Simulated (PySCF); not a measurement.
**C6H10: a tour of settings**

Aim: see how C6H10 (`C=C/C(C)=C/C`) answers to the choice of functional, basis, grid and SCF options.

The runs use PySCF 2.14.0, with density-fitted response routines of our own; the level of theory stands in each step. All values are computed, except where a source is named. Atoms count from 0, in the outputs and in this text.

## 1. Starting geometry

16 atoms, charge 0, multiplicity 1; geometry from: GFN2-xTB.

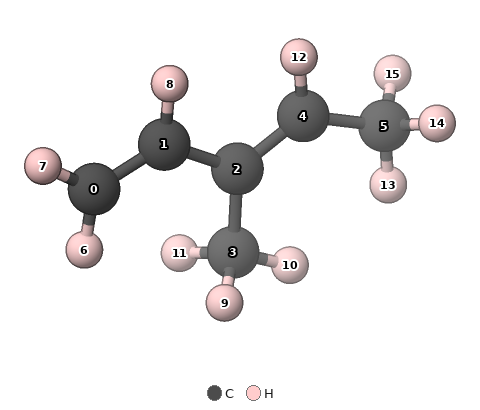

The starting geometry (carbon dark grey, hydrogen pink), atoms numbered; sticks join atoms by distance.

## 2. Shielding tensors: PBE0/pcSseg-1

The job: settings as JSON, then the geometry in Å.

```
{"job": {"kind": "nmr", "xc": "PBE0", "basis": "pcSseg-1"}, "charge": 0, "multiplicity": 1}
C      2.581057    -0.155002     0.482973
C      1.442465    -0.732307     0.114831
C      0.140391    -0.084885     0.007828
C      0.077816     1.375608     0.346075
C     -0.907860    -0.820151    -0.380682
C     -2.326276    -0.400766    -0.567006
H      2.649631     0.886040     0.747275
H      3.500072    -0.714389     0.532514
H      1.448972    -1.785917    -0.137913
H      0.400652     1.533338     1.374373
H     -0.924691     1.775199     0.237439
H      0.743536     1.937277    -0.307960
H     -0.736920    -1.868307    -0.598105
H     -2.488693     0.650039    -0.350297
H     -2.972792    -0.992302     0.082056
H     -2.634958    -0.594532    -1.594811
```

With the program's defaults for keys left out, this is: GIAO PBE0/pcSseg-1 NMR shielding, non-relativistic, gas phase.

Started as:

```console
$ OMP_NUM_THREADS=1 python probes_run.py task.json out
```

The driver reads the jobs from task.json and runs them one after another.

The log of the run:

```text
coarse grid: 12720 points
cycle   1  E = -234.2166574373  dE =  5.942e-01  |g| = 4.015e-01  |ddm| = 3.525e+00
cycle   2  E = -234.2191516165  dE = -2.494e-03  |g| = 4.016e-01  |ddm| = 7.699e-01
cycle   3  E = -234.2622743559  dE = -4.312e-02  |g| = 3.289e-02  |ddm| = 3.969e-01
cycle   4  E = -234.2623290124  dE = -5.466e-05  |g| = 2.901e-02  |ddm| = 5.329e-02
cycle   5  E = -234.2625340975  dE = -2.051e-04  |g| = 5.616e-03  |ddm| = 2.725e-02
cycle   6  E = -234.2625415695  dE = -7.472e-06  |g| = 1.652e-03  |ddm| = 6.512e-03
final grid: 120968 points
cycle   7  E = -234.2995004789  dE = -4.208e-05  |g| = 8.604e-03  |ddm| = 3.937e-02
cycle   8  E = -234.2994952751  dE =  5.204e-06  |g| = 9.630e-03  |ddm| = 1.760e-02
cycle   9  E = -234.2995199502  dE = -2.468e-05  |g| = 1.505e-03  |ddm| = 1.020e-02
cycle  10  E = -234.2995205538  dE = -6.036e-07  |g| = 2.623e-04  |ddm| = 1.550e-03
cycle  11  E = -234.2995205698  dE = -1.603e-08  |g| = 8.996e-05  |ddm| = 3.095e-04
cycle  12  E = -234.2995205716  dE = -1.810e-09  |g| = 2.848e-05  |ddm| = 9.303e-05
cycle  13  E = -234.2995205718  dE = -1.673e-10  |g| = 1.045e-05  |ddm| = 2.927e-05
converged SCF energy = -234.2995205718

GIAO shielding tensors (ppm)
atom      isotropic    diamagn.    paramagn.     s11        s22        s33       span
  0 C       70.880     255.162    -184.282    -32.138     74.282    170.495    202.633
  1 C       36.849     253.478    -216.628    -74.384     46.783    138.149    212.534
  2 C       46.052     260.248    -214.196    -58.864     38.883    158.137    217.001
  3 C      173.867     248.012     -74.145    158.337    181.005    182.259     23.922
  4 C       49.713     255.938    -206.226    -45.967     52.530    142.575    188.541
  5 C      169.356     247.882     -78.526    152.753    172.212    183.104     30.351
  6 H       26.472      32.594      -6.122     23.878     24.797     30.743      6.865
  7 H       26.497      28.755      -2.257     24.840     25.219     29.433      4.592
  8 H       25.159      32.932      -7.773     23.114     23.515     28.849      5.735
  9 H       30.055      30.828      -0.773     26.004     27.949     36.213     10.209
 10 H       29.462      31.684      -2.222     24.350     30.107     33.928      9.578
 11 H       30.055      30.838      -0.783     25.997     27.965     36.203     10.206
 12 H       25.931      34.331      -8.400     23.203     24.980     29.610      6.406
 13 H       29.551      31.185      -1.635     24.746     30.649     33.257      8.511
 14 H       29.843      28.442       1.401     25.813     27.383     36.334     10.521
 15 H       29.843      28.439       1.404     25.809     27.389     36.331     10.522
```

Run time: 12 s. Hardware: 1 thread of Arm Neoverse V2, shared host; peak memory 0.71 GiB.

The references, computed at this level on geometries of the same kind, shield at (ppm): ¹H TMS 31.72, ¹³C TMS 186.9. Their shielding less the atom's gives the shift. The references are single molecules in the gas phase. Atoms listed in one row are averaged.

| atoms | environment | σ (ppm) | δ (ppm) | δ scaled to CDCl3 |
| --- | --- | --- | --- | --- |
| C1 | alkene CH | 36.8 | 150.1 | 144.6 |
| C2 | fully substituted alkene carbon | 46.1 | 140.9 | 135.6 |
| C4 | alkene CH | 49.7 | 137.2 | 132.0 |
| C0 | terminal =CH2 carbon | 70.9 | 116.0 | 111.3 |
| C5 | allylic methyl carbon | 169.4 | 17.6 | 15.2 |
| C3 | allylic methyl carbon | 173.9 | 13.1 | 10.8 |
| H8 | hydrogen on an alkene CH | 25.16 | 6.56 | 6.29 |
| H12 | hydrogen on an alkene CH | 25.93 | 5.79 | 5.56 |
| H6 | hydrogen on a terminal =CH2 carbon | 26.47 | 5.24 | 5.05 |
| H7 | hydrogen on a terminal =CH2 carbon | 26.50 | 5.22 | 5.03 |
| H13, H14, H15 | hydrogen on an allylic methyl carbon | 29.75 | 1.97 | 1.96 |
| H9, H10, H11 | hydrogen on an allylic methyl carbon | 29.86 | 1.86 | 1.86 |

The scaled column applies a straight-line fit of computed shieldings to shifts measured in CDCl3 (root-mean-square error 0.16 ppm for H, 1.9 ppm for C).

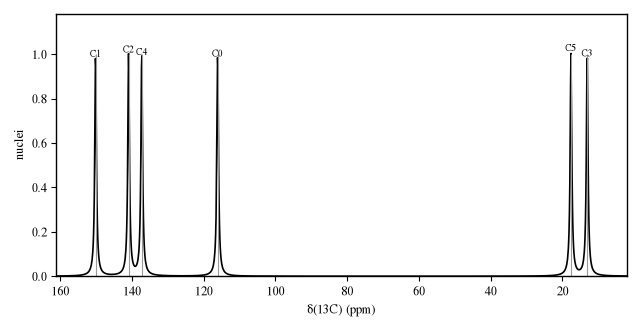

¹³C lines at the computed shifts, without couplings. Lines are broadened to a width of 0.55 ppm (Lorentzian).

Charges from the same density, by scheme (e):

| atoms | Mulliken | IAO | Hirshfeld | ESP fit |
| --- | --- | --- | --- | --- |
| C0 | -0.14 | -0.34 | -0.11 | -0.30 |
| C1 | -0.16 | -0.13 | -0.05 | -0.34 |
| C2 | -0.31 | 0.00 | 0.00 | 0.27 |
| C3 | -0.15 | -0.43 | -0.12 | -0.52 |
| C4 | -0.19 | -0.14 | -0.04 | -0.20 |
| C5 | -0.19 | -0.42 | -0.12 | -0.27 |

IAO charges:

C0 -0.34; C1 -0.13; C2 0.00; C3 -0.43; C4 -0.14; C5 -0.42; H6 0.14; H7 0.15; H8 0.14; H9 0.15; H10 0.14; H11 0.15; H12 0.14; H13 0.14; H14 0.15; H15 0.15

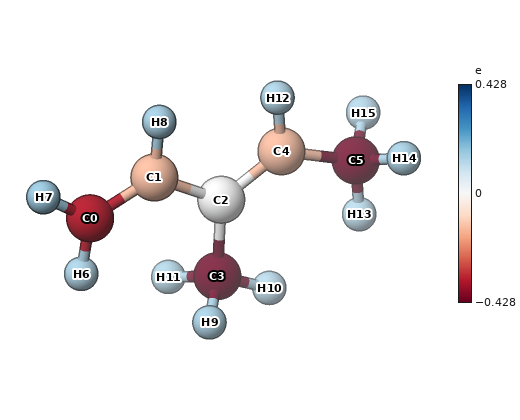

IAO charges, as colours on the atoms.

Mayer bond orders: C0–C1 1.93, C1–C2 1.09, C2–C3 1.07, C2–C4 1.78, C4–C5 1.08.

## 3. TDDFT and polarisability: PBE0/def2-SVPD

Same as in step 2 but for these lines:

```diff
@@ -1,2 +1,2 @@
-{"job": {"kind": "nmr", "xc": "PBE0", "basis": "pcSseg-1"}, "charge": 0, "multiplicity": 1}
+{"job": {"kind": "uv", "xc": "PBE0", "basis": "def2-SVPD", "nstates": 6, "ntriplets": 2}, "charge": 0, "multiplicity": 1}
 C      2.581057    -0.155002     0.482973
```

Level: TDDFT PBE0/def2-SVPD, vertical, gas phase, core orbitals frozen in the response.

The log of the run:

```text
coarse grid: 12720 points
cycle   1  E = -234.0933606404  dE =  5.359e-01  |g| = 3.837e-01  |ddm| = 7.758e+00
cycle   2  E = -234.0949257661  dE = -1.565e-03  |g| = 3.867e-01  |ddm| = 1.968e+00
cycle   3  E = -234.1362358414  dE = -4.131e-02  |g| = 3.558e-02  |ddm| = 9.460e-01
cycle   4  E = -234.1363157830  dE = -7.994e-05  |g| = 3.122e-02  |ddm| = 1.550e-01
cycle   5  E = -234.1365592710  dE = -2.435e-04  |g| = 5.584e-03  |ddm| = 5.888e-02
cycle   6  E = -234.1365669315  dE = -7.660e-06  |g| = 1.642e-03  |ddm| = 1.720e-02
final grid: 120968 points
cycle   7  E = -234.1729945752  dE = -4.951e-05  |g| = 8.306e-03  |ddm| = 2.435e-01
cycle   8  E = -234.1729886473  dE =  5.928e-06  |g| = 9.462e-03  |ddm| = 5.316e-02
cycle   9  E = -234.1730133214  dE = -2.467e-05  |g| = 1.568e-03  |ddm| = 2.511e-02
cycle  10  E = -234.1730139916  dE = -6.702e-07  |g| = 2.746e-04  |ddm| = 3.322e-03
cycle  11  E = -234.1730140097  dE = -1.811e-08  |g| = 9.668e-05  |ddm| = 1.008e-03
cycle  12  E = -234.1730140118  dE = -2.118e-09  |g| = 3.393e-05  |ddm| = 2.842e-04
cycle  13  E = -234.1730140121  dE = -2.561e-10  |g| = 1.088e-05  |ddm| = 7.704e-05
converged SCF energy = -234.1730140121

Static polarisability (au): isotropic 79.249, principal 52.446 68.850 116.451

Singlet excitations
state   eV       nm        f      main configurations
  1   5.7244    216.6   0.71877   H->L 0.97
  2   6.1094    202.9   0.00502   H->L+1 0.97
  3   6.7263    184.3   0.00447   H->L+2 0.56, H->L+3 0.41
  4   6.8375    181.3   0.01046   H->L+3 0.55, H->L+2 0.42
  5   6.9753    177.7   0.00372   H-1->L 0.55, H->L+4 0.45
  6   7.2085    172.0   0.00065   H-2->L 0.98

Triplet excitations (Tamm-Dancoff, eV): 3.2330 5.0566
```

Run time: 18 s. Hardware: 1 thread of Arm Neoverse V2, shared host; peak memory 0.81 GiB.

The orbitals next to the gap, with their largest atomic shares:

| orbital | eV | atoms |
| --- | --- | --- |
| HOMO−3 | -10.13 | C4 17 %, C5 17 %, H13 10 % |
| HOMO−2 | -9.34 | C1 17 %, C2 17 %, C3 14 % |
| HOMO−1 | -8.62 | C1 29 %, C0 19 %, C2 18 % |
| HOMO | -6.40 | C4 24 %, C0 22 %, C2 20 % |
| LUMO | -0.50 | C0 24 %, C4 23 %, C1 18 % |
| LUMO+1 | 0.79 | C5 17 %, C3 13 %, C4 11 % |
| LUMO+2 | 1.43 | H6 12 %, C0 12 %, C3 11 % |

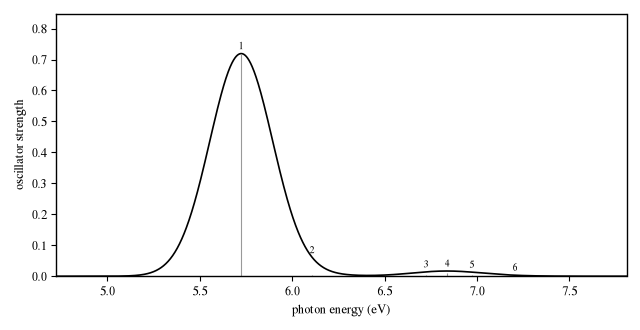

Absorption spectrum from the 6 singlet states computed; above the last one it falls off for lack of states. Lines are broadened to a width of 0.40 eV (Gaussian).

Further results of this job:

| property | computed |
| --- | --- |
| dipole moment (D) | 0.74 |
| polarisability (Å³) | 11.74 |
| HOMO–LUMO gap (eV) | 5.90 |
| −ε(HOMO) (eV) | 6.40 |

## 4. NMR shieldings: HSE06/pcseg-1

Same as in step 3 but for these lines:

```diff
@@ -1,2 +1,2 @@
-{"job": {"kind": "uv", "xc": "PBE0", "basis": "def2-SVPD", "nstates": 6, "ntriplets": 2}, "charge": 0, "multiplicity": 1}
+{"job": {"kind": "nmr", "xc": "HSE06", "basis": "pcseg-1", "pop": false, "scf": {"aux": "def2-qzvpp-jkfit", "conv": 1e-11}}, "charge": 0, "multiplicity": 1}
 C      2.581057    -0.155002     0.482973
```

Method: GIAO HSE06/pcseg-1 NMR shielding, non-relativistic, gas phase.

The log of the run:

```text
final grid: 120968 points
cycle   1  E = -234.2579111643  dE =  5.575e-01  |g| = 3.935e-01  |ddm| = 3.912e+00
cycle   2  E = -234.2531409168  dE =  4.770e-03  |g| = 4.227e-01  |ddm| = 8.938e-01
cycle   3  E = -234.3029465471  dE = -4.981e-02  |g| = 3.759e-02  |ddm| = 4.912e-01
cycle   4  E = -234.3030026690  dE = -5.612e-05  |g| = 3.416e-02  |ddm| = 7.481e-02
cycle   5  E = -234.3033016388  dE = -2.990e-04  |g| = 6.339e-03  |ddm| = 3.938e-02
cycle   6  E = -234.3033114099  dE = -9.771e-06  |g| = 2.357e-03  |ddm| = 9.927e-03
cycle   7  E = -234.3033129002  dE = -1.490e-06  |g| = 5.207e-04  |ddm| = 3.008e-03
cycle   8  E = -234.3033129730  dE = -7.276e-08  |g| = 1.351e-04  |ddm| = 7.467e-04
cycle   9  E = -234.3033129775  dE = -4.524e-09  |g| = 1.981e-05  |ddm| = 1.240e-04
cycle  10  E = -234.3033129776  dE = -9.300e-11  |g| = 8.202e-06  |ddm| = 4.136e-05
cycle  11  E = -234.3033129776  dE = -1.592e-11  |g| = 8.416e-07  |ddm| = 8.543e-06
cycle  12  E = -234.3033129776  dE = -2.501e-12  |g| = 1.944e-07  |ddm| = 1.699e-06
converged SCF energy = -234.3033129776

GIAO shielding tensors (ppm)
atom      isotropic    diamagn.    paramagn.     s11        s22        s33       span
  0 C       81.604     255.767    -174.163    -16.208     80.888    180.131    196.339
  1 C       46.941     253.646    -206.705    -59.269     55.005    145.086    204.355
  2 C       54.110     260.956    -206.845    -45.101     44.684    162.749    207.850
  3 C      182.057     247.362     -65.305    167.871    187.772    190.526     22.655
  4 C       58.685     257.185    -198.500    -31.075     58.026    149.104    180.179
  5 C      178.104     247.751     -69.646    163.057    178.719    192.537     29.480
  6 H       26.613      32.834      -6.221     24.043     24.940     30.855      6.812
  7 H       26.646      28.708      -2.062     25.052     25.353     29.532      4.480
  8 H       25.352      32.949      -7.596     23.247     23.715     29.095      5.847
  9 H       30.156      30.683      -0.527     26.116     28.106     36.246     10.130
 10 H       29.555      31.525      -1.969     24.491     30.262     33.914      9.423
 11 H       30.155      30.692      -0.537     26.109     28.122     36.235     10.127
 12 H       26.115      34.647      -8.532     23.424     25.129     29.793      6.369
 13 H       29.642      31.201      -1.559     24.864     30.799     33.264      8.400
 14 H       29.958      28.437       1.521     25.970     27.557     36.348     10.378
 15 H       29.958      28.434       1.524     25.967     27.563     36.345     10.378
```

It took 18 s on 1 thread of Arm Neoverse V2, shared host; peak memory 0.68 GiB.

Key values: δ C1 149.4, C2 142.3, C4 137.7, C0 114.8, H8 6.52, H12 5.76 ppm.

## 5. NMR shieldings: B3LYP/aug-cc-pVDZ

Same as in step 4 but for these lines:

```diff
@@ -1,2 +1,2 @@
-{"job": {"kind": "nmr", "xc": "HSE06", "basis": "pcseg-1", "pop": false, "scf": {"aux": "def2-qzvpp-jkfit", "conv": 1e-11}}, "charge": 0, "multiplicity": 1}
+{"job": {"kind": "nmr", "xc": "B3LYP", "basis": "aug-cc-pVDZ", "pop": true, "scf": {"conv": 0.01, "max_cycle": 66}}, "charge": 0, "multiplicity": 1}
 C      2.581057    -0.155002     0.482973
```

With the program's defaults for keys left out, this is: GIAO B3LYP/aug-cc-pVDZ NMR shielding, non-relativistic, gas phase.

The log of the run:

```text
final grid: 120968 points
cycle   1  E = -234.5916790557  dE =  5.755e-01  |g| = 4.504e-01  |ddm| = 3.224e+01
cycle   2  E = -234.5782565429  dE =  1.342e-02  |g| = 5.038e-01  |ddm| = 8.587e+00
cycle   3  E = -234.6500936015  dE = -7.184e-02  |g| = 4.416e-02  |ddm| = 3.422e+00
cycle   4  E = -234.6502927698  dE = -1.992e-04  |g| = 3.525e-02  |ddm| = 2.371e-01
converged SCF energy = -234.6502927698

GIAO shielding tensors (ppm)
atom      isotropic    diamagn.    paramagn.     s11        s22        s33       span
  0 C       91.776     240.925    -149.148      9.730     89.341    176.259    166.529
  1 C       47.325     190.651    -143.326    -63.683     56.240    149.418    213.102
  2 C       13.907     111.043     -97.135    -57.536      6.173     93.084    150.620
  3 C      199.577     270.667     -71.091    166.288    195.060    237.382     71.094
  4 C       84.049     208.029    -123.980    -12.522     73.972    190.697    203.219
  5 C      162.264     240.959     -78.694    137.111    147.548    202.134     65.023
  6 H       26.757      42.782     -16.025     24.809     25.134     30.329      5.519
  7 H       26.454      37.379     -10.925     24.511     25.619     29.233      4.722
  8 H       24.989      35.195     -10.207     21.736     23.979     29.251      7.514
  9 H       29.973      27.074       2.899     24.828     29.283     35.808     10.980
 10 H       29.728      40.317     -10.589     25.158     30.500     33.525      8.367
 11 H       29.971      27.076       2.895     24.825     29.291     35.798     10.974
 12 H       26.859      33.046      -6.187     24.864     25.803     29.910      5.046
 13 H       30.128      42.045     -11.917     26.795     30.088     33.500      6.705
 14 H       30.488      27.557       2.931     25.449     29.555     36.459     11.010
 15 H       30.490      27.555       2.934     25.443     29.569     36.457     11.014
```

Wall time 18 s (1 thread of Arm Neoverse V2, shared host); peak memory 0.83 GiB.

A normal end doesn't make this result sound: the SCF threshold of 0.01 Eh is far too loose. Its shieldings differ from those of step 2 (PBE0/pcSseg-1) by up to 34 ppm (C4).

[end of part 1 of 2]
